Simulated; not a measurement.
# LaAl2N3: one candidate of a structure search, part 2 of 4

Where does this trial cell of LaAl2N3 go when cell and atoms are let free?

DFT PBE, scalar-relativistic, plane waves, PAW. The steps go on from the part before.

### Step 3. Coarse relaxation

File input.yaml:

```yaml
crystal:
  lattice:
    - [4.01329435, 0.0, 0.0]
    - [-2.00664718, 3.47561486, 0.0]
    - [0.0, 0.0, 7.01962885]
  atoms:
    - { symbol: La, position: [0.0, 0.0, 0.0] }
    - { symbol: Al, position: [0.0, 0.0, 0.37222111] }
    - { symbol: Al, position: [0.0, 0.0, 0.62777889] }
    - { symbol: "N", position: [0.5, 0.0, 0.0] }
    - { symbol: "N", position: [0.0, 0.5, 0.0] }
    - { symbol: "N", position: [0.5, 0.5, 0.0] }
basis:
  ecutwfc: 420
kpoints:
  mp_grid: { grid: [6, 6, 4] }
hamiltonian:
  xc: pbe
scf:
  occupations: { method: gaussian, width: 0.1 }
  lower_state_search: "off"
output:
  forces: true
  stress: true
  eigenvalues: true
relax:
  adjacent_minimum: "off"
  f_tol: 0.04
  max_steps: 70
  cell: { stress_tol: 0.4 }
```

Launch:

```sh
> dft run input.yaml --threads 1 --pin off --max-ram 2560MiB --backend cpu --events-out ev --progress --plain --runs-dir out
```

Log:

```text
Warning: RAYON_NUM_THREADS=1 ignored (pool sized by the plan → 1); use --threads N
Engine: dft, x86_64-unknown-linux-gnu
Pseudopotentials: kind: paw
Pseudopotential: La, paw, valence charge 11, recommended cutoff 420 eV (normal), La.paw
Pseudopotential: Al, paw, valence charge 3, recommended cutoff 420 eV (normal), Al.paw
Pseudopotential: N, paw, valence charge 5, recommended cutoff 420 eV (normal), N.paw
Functional definition: PBE
  parameter kappa = 0.804
  parameter beta = 0.06672455060314922
  exchange = pbe_x(kappa = kappa, mu = beta*pi^2/3)
  correlation = pbe_c(beta = beta)
Crystal: 6 atoms, lattice volume = 97.914 Å³
Basis set: ecut = 420 eV, 1943 PW (Γ), exchange–correlation on 54×54×96 points (8 copies of the dense FFT grid, shifted against one another)
Bands: 22, of which v1, the nominal top of the filled ones, is band 16 counted from 1 (15 counted from 0)
Symmetry: 24 space group operations
Space group: P6/mmm (ITA 191), of the structure as read, at distance tolerance 4.6e-5 Å
k-points: 21 of 144
Non-local potential: La, projectors of the file, l = 0: 3, l = 1: 2, l = 2: 2, l = 3: 3
Non-local potential: Al, projectors of the file, l = 0: 2, l = 1: 2, l = 2: 1
Non-local potential: N, projectors of the file, l = 0: 2, l = 1: 2, l = 2: 1
PAW form: soft (Blöchl's): semilocal exchange-correlation on the pseudo side does not see the compensation charge
PAW one-centre angular grid: La, 590 points (default); XC on 64 Gauss nodes
PAW one-centre angular grid: Al, 110 points (default); XC on 64 Gauss nodes
PAW one-centre angular grid: N, 110 points (default); XC on 64 Gauss nodes
Initial density: superposition of atomic densities (neutral atoms: chi_scale 0, normalization atom), corrected by the library's trained network
Initial wavefunctions: pseudopotential atomic-orbital guess
Functional: x = pbe(κ = 0.804, μ = 0.2195149727645171), c = pbe(β = 0.06672455060314922)
SCF iter   1: F=—  HF=-8458.370946 eV  |F-HF|=—  |Δ(HF+E_count)|=         —  Δρ=4.01e-2  dr2=5.99e0  ethr=1.77e-3  ⟨swp⟩=10.0  Hψ=2845  notcnv=0
preconditioner: auto → Kerker (q_TF=auto, 2.264 Å⁻¹)  [metal: Δε(μ)=0.071 eV  Ē_g=9.527 eV  σ=0.100 eV  W_gap=0.38  n_scr=22 (ndim 8)  ℏωp=20.6 eV  f_vac=0.000  D(μ)=3.24/eV (n_scr^D=22)]
SCF iter   2: F=—  HF=-8457.713948 eV  |F-HF|=—  |Δ(HF+E_count)|=   6.57e-1  Δρ=1.88e-2  dr2=1.78e0  ethr=1.77e-3  ⟨swp⟩=2.9  Hψ=1042  notcnv=0  defer=22
SCF iter   3: F=—  HF=-8457.515931 eV  |F-HF|=—  |Δ(HF+E_count)|=   1.98e-1  Δρ=5.05e-3  dr2=2.16e-2  ethr=1.77e-3  ⟨swp⟩=3.3  Hψ=798  notcnv=0  defer=22
SCF iter   4: F=—  HF=-8457.513270 eV  |F-HF|=—  |Δ(HF+E_count)|=   2.66e-3  Δρ=1.60e-3  dr2=6.48e-3  ethr=6.76e-5  ⟨swp⟩=3.0  Hψ=1032  notcnv=0  defer=21
SCF iter   5: F=—  HF=-8457.512829 eV  |F-HF|=—  |Δ(HF+E_count)|=   4.41e-4  Δρ=4.29e-4  dr2=6.52e-4  ethr=2.03e-5  ⟨swp⟩=1.3  Hψ=467  notcnv=0  defer=21
SCF iter   6: F=—  HF=-8457.512819 eV  |F-HF|=—  |Δ(HF+E_count)|=   9.94e-6  Δρ=1.30e-4  dr2=3.44e-5  ethr=2.04e-6  ⟨swp⟩=1.4  Hψ=481  notcnv=0  defer=21
SCF iter   7: F=—  HF=-8457.512849 eV  |F-HF|=—  |Δ(HF+E_count)|=   3.03e-5  Δρ=4.45e-5  dr2=3.89e-6  ethr=1.08e-7  ⟨swp⟩=2.1  Hψ=688  notcnv=0  defer=21
SCF iter   8: F=—  HF=-8457.512849 eV  |F-HF|=—  |Δ(HF+E_count)|=   1.17e-7  Δρ=1.75e-5  dr2=5.11e-7  ethr=1.21e-8  ⟨swp⟩=2.1  Hψ=725  notcnv=0  defer=21
SCF iter   9: F=-8457.512849 eV  HF=-8457.512849 eV  |F-HF|=1.99e-9  |Δ(HF+E_count)|=   5.84e-8  Δρ=3.30e-6  dr2=1.27e-8  ethr=3.13e-10  ⟨swp⟩=8.9  Hψ=2586  notcnv=0
SCF 1 converged in 9 iterations: F = -8457.512849 eV  dr2 = 1.27e-8
relax step   1: F+E_penalty+E_count = -8457.51284879 eV  Δ(F+E_penalty+E_count) = +0.000e0 eV  max|allowed force component| = 1.325e1 eV/Å  Δτ_max = 0.0000 Å  P = +44.932 GPa  Ω = 97.914 Å³  (9 SCF iters, dr2 threshold 1.00e-7 eV, accepted)
Crystal: 6 atoms, lattice volume = 108.938 Å³
Basis set: ecut = 420 eV, 2101 PW (Γ), exchange–correlation on 54×54×96 points (8 copies of the dense FFT grid, shifted against one another)
Initial density: handed on by an earlier stage of this run
Initial wavefunctions: those handed on with the density
iter 1 solved again at ethr=9.02e-4 eV; its pass at ethr=3.10e-3 eV (dr2=2.89e-1 eV) is discarded
SCF iter   1: F=—  HF=-8461.677014 eV  |F-HF|=—  |Δ(HF+E_count)|=         —  Δρ=1.28e-2  dr2=2.94e-1  ethr=9.02e-4  ⟨swp⟩=1.0  Hψ=3151  notcnv=0
preconditioner: auto → Kerker (q_TF=auto, 2.224 Å⁻¹)  [metal: Δε(μ)=0.079 eV  Ē_g=8.786 eV  σ=0.100 eV  W_gap=0.39  n_scr=22 (ndim 8)  ℏωp=19.1 eV  f_vac=0.000  D(μ)=4.77/eV (n_scr^D=36)]
SCF iter   2: F=—  HF=-8461.619604 eV  |F-HF|=—  |Δ(HF+E_count)|=   5.74e-2  Δρ=6.30e-3  dr2=9.87e-2  ethr=9.02e-4  ⟨swp⟩=2.6  Hψ=617  notcnv=0
SCF iter   3: F=—  HF=-8461.598352 eV  |F-HF|=—  |Δ(HF+E_count)|=   2.13e-2  Δρ=2.00e-3  dr2=7.94e-3  ethr=3.08e-4  ⟨swp⟩=2.0  Hψ=625  notcnv=0
SCF iter   4: F=—  HF=-8461.597505 eV  |F-HF|=—  |Δ(HF+E_count)|=   8.46e-4  Δρ=8.11e-4  dr2=1.55e-3  ethr=2.48e-5  ⟨swp⟩=2.3  Hψ=800  notcnv=0  defer=3
SCF iter   5: F=—  HF=-8461.597611 eV  |F-HF|=—  |Δ(HF+E_count)|=   1.05e-4  Δρ=2.71e-4  dr2=2.08e-4  ethr=4.86e-6  ⟨swp⟩=2.2  Hψ=663  notcnv=0  defer=3
SCF iter   6: F=—  HF=-8461.597344 eV  |F-HF|=—  |Δ(HF+E_count)|=   2.67e-4  Δρ=1.00e-4  dr2=1.32e-5  ethr=6.49e-7  ⟨swp⟩=2.3  Hψ=604  notcnv=0  defer=3
SCF iter   7: F=-8461.597354 eV  HF=-8461.597353 eV  |F-HF|=5.38e-7  |Δ(HF+E_count)|=   8.98e-6  Δρ=2.10e-5  dr2=5.62e-7  ethr=1.87e-9  ⟨swp⟩=7.5  Hψ=2836  notcnv=0
SCF 2 converged in 7 iterations: F = -8461.597354 eV  dr2 = 5.62e-7
relax step   2: F+E_penalty+E_count = -8461.59735357 eV  Δ(F+E_penalty+E_count) = -4.085e0 eV  max|allowed force component| = 4.236e0 eV/Å  Δτ_max = 0.0899 Å  P = +26.888 GPa  Ω = 108.938 Å³  energy of the carried Pulay correction = -1.782e-2 eV  (7 SCF iters, dr2 threshold 6.00e-7 eV, accepted)
Crystal: 6 atoms, lattice volume = 120.663 Å³
Basis set: ecut = 420 eV, 2335 PW (Γ), exchange–correlation on 54×54×96 points (8 copies of the dense FFT grid, shifted against one another)
iter 1 solved again at ethr=2.89e-4 eV; its pass at ethr=3.10e-3 eV (dr2=9.25e-2 eV) is discarded
SCF iter   1: F=—  HF=-8463.388614 eV  |F-HF|=—  |Δ(HF+E_count)|=         —  Δρ=9.30e-3  dr2=9.39e-2  ethr=2.89e-4  ⟨swp⟩=2.0  Hψ=3405  notcnv=0
preconditioner: auto → Resta (q_TF=auto, 2.187 Å⁻¹)  ε∞=5.4  [insulator: Δε(μ)=0.101 eV  Ē_g=8.767 eV  σ=0.100 eV  W_gap=0.51  n_scr=22 (ndim 8)  ℏωp=18.5 eV  f_vac=0.000  D(μ)=4.93/eV (n_scr^D=36)  ε∞_Penn≈5.4]
SCF iter   2: F=—  HF=-8463.366069 eV  |F-HF|=—  |Δ(HF+E_count)|=   2.25e-2  Δρ=4.20e-3  dr2=2.38e-2  ethr=2.89e-4  ⟨swp⟩=2.9  Hψ=747  notcnv=0
SCF iter   3: F=—  HF=-8463.360347 eV  |F-HF|=—  |Δ(HF+E_count)|=   5.72e-3  Δρ=1.19e-3  dr2=2.13e-3  ethr=7.44e-5  ⟨swp⟩=2.0  Hψ=757  notcnv=0
SCF iter   4: F=—  HF=-8463.360287 eV  |F-HF|=—  |Δ(HF+E_count)|=   6.00e-5  Δρ=3.62e-4  dr2=2.21e-4  ethr=6.65e-6  ⟨swp⟩=2.2  Hψ=780  notcnv=0
SCF iter   5: F=—  HF=-8463.360117 eV  |F-HF|=—  |Δ(HF+E_count)|=   1.71e-4  Δρ=8.37e-5  dr2=1.39e-5  ethr=6.91e-7  ⟨swp⟩=2.1  Hψ=654  notcnv=0
SCF iter   6: F=-8463.360130 eV  HF=-8463.360130 eV  |F-HF|=6.32e-8  |Δ(HF+E_count)|=   1.34e-5  Δρ=1.69e-5  dr2=5.80e-7  ethr=1.87e-9  ⟨swp⟩=7.0  Hψ=2965  notcnv=0
SCF 3 converged in 6 iterations: F = -8463.360130 eV  dr2 = 5.80e-7
relax step   3: F+E_penalty+E_count = -8463.36013003 eV  Δ(F+E_penalty+E_count) = -1.763e0 eV  max|allowed force component| = 2.119e0 eV/Å  Δτ_max = 0.0221 Å  P = +15.982 GPa  Ω = 120.663 Å³  energy of the carried Pulay correction = -3.481e-2 eV  (6 SCF iters, dr2 threshold 6.00e-7 eV, accepted)
[... from here on, the SCF cycles and remarks between the steps are left out ...]
relax step   4: F+E_penalty+E_count = -8464.48121838 eV  Δ(F+E_penalty+E_count) = -1.121e0 eV  max|allowed force component| = 6.368e-1 eV/Å  Δτ_max = 0.0278 Å  P = +6.864 GPa  Ω = 135.771 Å³  energy of the carried Pulay correction = -5.423e-2 eV  (7 SCF iters, dr2 threshold 6.00e-7 eV, accepted)
relax step   5: F+E_penalty+E_count = -8464.81134833 eV  Δ(F+E_penalty+E_count) = -3.301e-1 eV  max|allowed force component| = 1.477e-1 eV/Å  Δτ_max = 0.0061 Å  P = +0.782 GPa  Ω = 150.042 Å³  energy of the carried Pulay correction = -7.045e-2 eV  (7 SCF iters, dr2 threshold 6.00e-7 eV, accepted)
relax step   6: F+E_penalty+E_count = -8464.81675177 eV  Δ(F+E_penalty+E_count) = -5.403e-3 eV  max|allowed force component| = 6.438e-2 eV/Å  Δτ_max = 0.0012 Å  P = +0.008 GPa  Ω = 152.172 Å³  energy of the carried Pulay correction = -7.272e-2 eV  (6 SCF iters, dr2 threshold 6.00e-7 eV, accepted)
relax step   7: F+E_penalty+E_count = -8464.81721437 eV  Δ(F+E_penalty+E_count) = -4.626e-4 eV  max|allowed force component| = 4.500e-3 eV/Å  Δτ_max = 0.0036 Å  P = -0.003 GPa  Ω = 152.181 Å³  energy of the carried Pulay correction = -7.273e-2 eV  (6 SCF iters, dr2 threshold 2.59e-7 eV, accepted)
relax step   8: F+E_penalty+E_count = -8465.44105368 eV  Δ(F+E_penalty+E_count) = -6.238e-1 eV  max|allowed force component| = 2.789e-3 eV/Å  Δτ_max = 0.0000 Å  P = +3.713 GPa  Ω = 152.181 Å³  stress off target by 5.31e0 GPa  SCF on the basis re-selected at this cell (its energy is not comparable with the rows above)  (8 SCF iters)
relax step   9: F+E_penalty+E_count = -8465.62959754 eV  Δ(F+E_penalty+E_count) = -1.885e-1 eV  max|allowed force component| = 2.748e-2 eV/Å  Δτ_max = 0.0181 Å  P = +1.459 GPa  Ω = 163.380 Å³  energy of the carried Pulay correction = -1.744e-2 eV  (7 SCF iters, dr2 threshold 6.00e-7 eV, accepted)
relax step  10: F+E_penalty+E_count = -8465.67495334 eV  Δ(F+E_penalty+E_count) = -4.536e-2 eV  max|allowed force component| = 1.399e-2 eV/Å  Δτ_max = 0.0272 Å  P = +0.395 GPa  Ω = 172.204 Å³  energy of the carried Pulay correction = -3.824e-2 eV  (7 SCF iters, dr2 threshold 6.00e-7 eV, accepted)
relax step  11: F+E_penalty+E_count = -8465.66460439 eV  Δ(F+E_penalty+E_count) = +1.035e-2 eV  max|allowed force component| = 2.677e-2 eV/Å  Δτ_max = 0.0078 Å  P = -0.291 GPa  Ω = 177.185 Å³  energy of the carried Pulay correction = -5.105e-2 eV  (7 SCF iters, dr2 threshold 6.00e-7 eV, accepted)
Basis set: ecut = 420 eV, 3445 PW (Γ), exchange–correlation on 64×64×128 points (8 copies of the dense FFT grid, shifted against one another)
iter 1 solved again at ethr=8.50e-6 eV; its pass at ethr=3.10e-3 eV (dr2=2.72e-3 eV) is discarded
SCF iter   1: F=—  HF=-8465.734393 eV  |F-HF|=—  |Δ(HF+E_count)|=         —  Δρ=1.10e-3  dr2=2.20e-3  ethr=8.50e-6  ⟨swp⟩=2.0  Hψ=3368  notcnv=0
preconditioner: auto → Kerker (q_TF=auto, 2.051 Å⁻¹)  [metal: Δε(μ)=0.030 eV  Ē_g=6.362 eV  σ=0.100 eV  W_gap=0.17  n_scr=24 (ndim 8)  ℏωp=14.2 eV  f_vac=0.006  D(μ)=11.34/eV (n_scr^D=136)]
SCF iter   2: F=—  HF=-8465.735002 eV  |F-HF|=—  |Δ(HF+E_count)|=   6.08e-4  Δρ=4.59e-4  dr2=2.35e-4  ethr=6.86e-6  ⟨swp⟩=1.0  Hψ=462  notcnv=0
SCF iter   3: F=—  HF=-8465.735268 eV  |F-HF|=—  |Δ(HF+E_count)|=   2.67e-4  Δρ=1.04e-4  dr2=1.89e-5  ethr=7.34e-7  ⟨swp⟩=2.3  Hψ=609  notcnv=0
SCF iter   4: F=—  HF=-8465.735230 eV  |F-HF|=—  |Δ(HF+E_count)|=   3.80e-5  Δρ=1.49e-5  dr2=1.56e-6  ethr=5.91e-8  ⟨swp⟩=2.3  Hψ=610  notcnv=0
SCF iter   5: F=—  HF=-8465.735315 eV  |F-HF|=—  |Δ(HF+E_count)|=   8.51e-5  Δρ=4.69e-6  dr2=4.05e-8  ethr=4.88e-9  ⟨swp⟩=2.2  Hψ=610  notcnv=0
SCF iter   6: F=—  HF=-8465.735315 eV  |F-HF|=—  |Δ(HF+E_count)|=   3.43e-9  Δρ=1.61e-6  dr2=5.29e-9  ethr=1.20e-11  ⟨swp⟩=5.4  Hψ=1814  notcnv=0
SCF iter   7: F=-8465.735315 eV  HF=-8465.735315 eV  |F-HF|=8.37e-11  |Δ(HF+E_count)|=   1.62e-9  Δρ=3.40e-7  dr2=3.99e-10  ethr=1.20e-11  ⟨swp⟩=4.0  Hψ=1547  notcnv=0
SCF 12 converged in 7 iterations: F = -8465.735315 eV  dr2 = 3.99e-10
relax step  12: F+E_penalty+E_count = -8465.73531522 eV  Δ(F+E_penalty+E_count) = -7.071e-2 eV  max|allowed force component| = 2.859e-2 eV/Å  Δτ_max = 0.0000 Å  P = -0.044 GPa  Ω = 177.185 Å³  stress off target by 2.94e-1 GPa  SCF on the basis re-selected at this cell (its energy is not comparable with the rows above)  (7 SCF iters)
basis re-selected at this cell: Δ(F+E_penalty+E_count) = -7.071e-2 eV, ΔP = +0.247 GPa vs the last step (what re-selecting the basis moved, of the pressure what is left beyond the Pulay correction that the steps carried, after the strain that the cell walked since its last selection, with what the two solves' SCF thresholds leave and, on support functions, any second-order correction that the steps lacked; it is no measure of the basis error at this ecutwfc). The dense FFT grid was sized anew with the basis: this SCF ran on 32×32×64 points, the steps before it on 32×32×60, so part of this shift can come from that change (see relax.cell in the input reference). This SCF's stress stands 2.94e-1 GPa from its target on what of the cell is left free (relax.cell.stress_tol is 4.00e-1 GPa) and its largest allowed force component is 2.86e-2 eV/Å (relax.f_tol is 4.00e-2 eV/Å): within both
SCF converged after 7 iterations
Free energy (F): -8465.735315 eV
Harris-Foulkes:  -8465.735315 eV  (|F-HF|=8.37e-11)
Internal energy: -8465.678895 eV  (E = F + TS)
E sigma→0 (E₀):  -8465.707105 eV
Entropy (-TS):   -0.056420 eV (-9.403 meV/atom)
Fermi energy:    2.234961 eV
--- Per-component energies (eV) ---
  E_band       = -179.935613
  E_kinetic    = 596.018141
  E_local      = -3326.938164  (includes V_loc(G=0)·N_el)
  E_nonlocal   = 261.741166
  E_hartree    = 1414.452422
  E_xc         = -385.375130
  E_vxc        = -415.875571  (∫ρ·V_xc dr)
  E_paw        = -6729.117890  (= ΣΔE_a)
  E_vpaw       = -123.786593  (= ΣTr[D̂ρ^β])
  E_aug_tail   = 0.000246  (compensation charges beyond the density's cutoff)
  E_ewald      = -296.459686
  E_smearing   = -0.056420  (= −TS)
  E_closure    = 0.000000  (closes the sum)
  Σ components = -8465.735315   (vs F -8465.735315, Δ=0.00e0)
--- Forces (eV/Å), atoms counted from 1 ---
  atom   1  La     0.00000000    -0.00000000     0.00000000
  atom   2  Al     0.00000000     0.00000000     0.02859098
  atom   3  Al    -0.00000000    -0.00000000    -0.02859098
  atom   4  N     -0.00000000     0.00000000     0.00000000
  atom   5  N     -0.00000000     0.00000000     0.00000000
  atom   6  N     -0.00000000     0.00000000     0.00000000
  max |Σ_I F_I| component: 8.67e-19 eV/Å
--- Stress (GPa, compression-positive) ---
       -0.213204       0.000000      -0.000000
        0.000000      -0.213204       0.000000
       -0.000000       0.000000       0.293976
  P = ⅓ Tr σ = -0.0441 GPa (-0.441 kbar)
--- Band table (eV; the first three rows and the last of 21) ---
  k-point 0: bands = ["-27.6289", "-12.1547", "-12.1547", "-11.7444", "-11.6926", "-9.2401", "-9.2401", "-3.4682", "-2.2310", "-0.9799", "0.4724", "1.6378", "2.1718", "2.1718", "2.3179", "2.3179", "2.4987", "4.3237", "4.3237", "5.5710", "5.5710", "5.5893"]
  k-point 1: bands = ["-27.6289", "-12.1548", "-12.1548", "-11.7444", "-11.6928", "-9.2402", "-9.2402", "-3.4404", "-2.2311", "-1.0572", "0.2606", "2.1648", "2.1717", "2.1717", "2.3176", "2.3176", "2.4985", "4.2723", "4.2723", "5.5585", "5.5585", "5.8264"]
  k-point 2: bands = ["-27.6289", "-12.1548", "-12.1548", "-11.7444", "-11.6929", "-9.2402", "-9.2402", "-3.4112", "-2.2311", "-1.1392", "0.1352", "2.1717", "2.1717", "2.3178", "2.3178", "2.4986", "2.7166", "4.2280", "4.2280", "5.2125", "5.5574", "5.5574"]
  k-point 20: bands = ["-27.5894", "-13.7322", "-13.7322", "-11.6290", "-8.9935", "-7.9469", "-7.9469", "-2.6923", "-0.3619", "-0.0996", "-0.0996", "0.0397", "0.3356", "0.3356", "2.2836", "2.2836", "2.4161", "2.4949", "2.4949", "3.2021", "4.0194", "4.0717"]
--- Relaxed structure (10 steps of the walk, 10 accepted, 2 SCFs on fresh bases) ---
  F+E_penalty+E_count = -8465.73531522 eV   max|allowed force component| = 2.859e-2 eV/Å   (the final SCF, on the basis selected at the relaxed cell)
  cell:  # Å, volume = 177.1848 Å³
    - [4.681140180553109, 3.3671311610324963e-9, 3.686981384981851e-17]
    - [-2.3405700931925755, 4.053986313351501, -1.843490694787656e-17]
    - [6.448876818442086e-17, -1.1726617786030727e-32, 9.336682859522458]
  atoms:
    - { symbol: La, position: [1.134627260060674e-34, 1.3136451331734952e-34, -1.6474978122495337e-19] }
    - { symbol: Al, position: [-4.499315192727172e-19, 3.737009520252539e-28, 0.3583192054510135] }
    - { symbol: Al, position: [4.49931519272718e-19, -3.737009207594424e-28, 0.6416807945489861] }
    - { symbol: N, position: [0.49999999999999994, 2.070710287654751e-44, -1.6474978122495346e-19] }
    - { symbol: N, position: [-5.551115123125783e-17, 0.49999999999999994, -1.6474978122495346e-19] }
    - { symbol: N, position: [0.5, 0.5, -1.6474978122495346e-19] }
```

Run time: 38 s. Hardware: 1 thread of Intel Xeon Platinum 8488C (Sapphire Rapids), shared host; peak memory 0.51 GiB.

Step by step:

| step | energy from step 1 (eV/cell) | largest force component (eV/Å) | pressure (GPa) | volume (Å³) |
| --- | --- | --- | --- | --- |
| 1 | 0.0000 | 13.2515 | 44.93 | 97.91 |
| 2 | -4.0845 | 4.2357 | 26.89 | 108.94 |
| 3 | -5.8473 | 2.1186 | 15.98 | 120.66 |
| 4 | -6.9684 | 0.6368 | 6.86 | 135.77 |
| 5 | -7.2985 | 0.1477 | 0.78 | 150.04 |
| 6 | -7.3039 | 0.0644 | 0.01 | 152.17 |
| 7 | -7.3044 | 0.0045 | 0.00 | 152.18 |
| 8 | -7.9282 | 0.0028 | 3.71 | 152.18 |
| 9 | -8.1167 | 0.0275 | 1.46 | 163.38 |
| 10 | -8.1621 | 0.0140 | 0.39 | 172.20 |
| 11 | -8.1518 | 0.0268 | -0.29 | 177.18 |
| 12 | -8.2225 | 0.0286 | -0.04 | 177.18 |

Step 1 is the start. Steps 8, 12 each repeat the geometry before them on a plane-wave basis chosen anew, so the energy can jump there without any move. The walk judges its steps with a correction for the finite basis (Pulay term) that this column leaves out, so accepted steps can climb here and lower ones be refused.

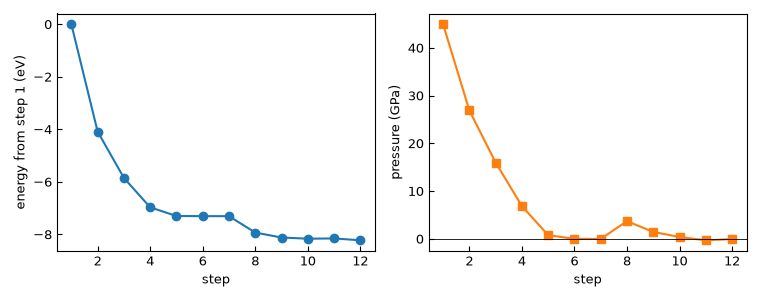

Energy and pressure along the relaxation.

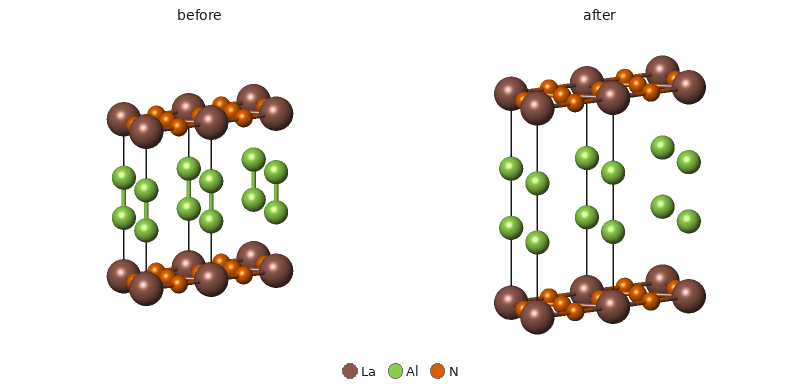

Before and after, at one scale.

|  | before | after | change |
| --- | --- | --- | --- |
| a (Å) | 4.013 | 4.681 | +16.6 % |
| b (Å) | 4.013 | 4.681 | +16.6 % |
| c (Å) | 7.020 | 9.337 | +33.0 % |
| volume (Å³/atom) | 16.32 | 29.53 | +81.0 % |
| shortest distance (Å) | 1.794 | 2.341 | +30.5 % |
| space group (0.01 Å) | P6/mmm | P6/mmm | same |

Forces and stress were held to the start's 24 operations: a distortion of lower symmetry was not tested.

(Continued in part 3 of 4.)
